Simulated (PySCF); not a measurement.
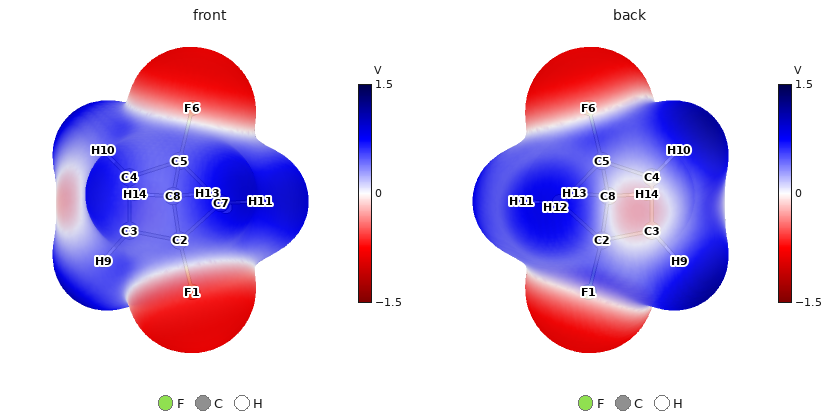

Figure. C6H6F2 (SMILES F[C@]12C=C[C@](F)(C1)C2). The electrostatic potential painted on the density surface at 0.002 e/bohr³, seen from the front and from behind; the colour scale runs from red (negative) to blue (positive).

Geometry: GFN2-xTB.

Level of theory: CAM-B3LYP/def2-SVPD, SCF density, gas phase (PySCF 2.14.0).

```xyz
14

F    -2.2038   -0.7990    0.2316
C    -0.9483   -0.3256    0.0395
C    -0.5789    0.2235   -1.3313
C     0.6869    0.5868   -1.1580
C     0.9334    0.2146    0.2975
F     2.1574    0.4524    0.8293
C     0.2925   -1.1902    0.3569
C    -0.3502    0.7584    0.9641
H    -1.2262    0.2754   -2.1824
H     1.4000    1.0292   -1.8226
H     0.2821   -1.6283    1.3512
H     0.6035   -1.9179   -0.3886
H    -0.4288    0.5273    2.0230
H    -0.6204    1.7929    0.7676
```

> Which sites attract a positive test charge, and which a negative one?

A positive charge is drawn to the negative regions and a negative charge to the positive ones. The most negative region (about −0.8 V) lies over F1 and F6, the most positive (about +1.1 V) over H9 and H10.

> How polar is the molecule by this calculation?

Its dipole moment is 0.79 D.

Timing: the TDDFT CAM-B3LYP/def2-SVPD run behind this (14 atoms in its input) took 42 s of wall time on one thread of Arm Neoverse V2, with a peak memory of 0.96 GiB. The host was shared with other jobs, which can slow a run.
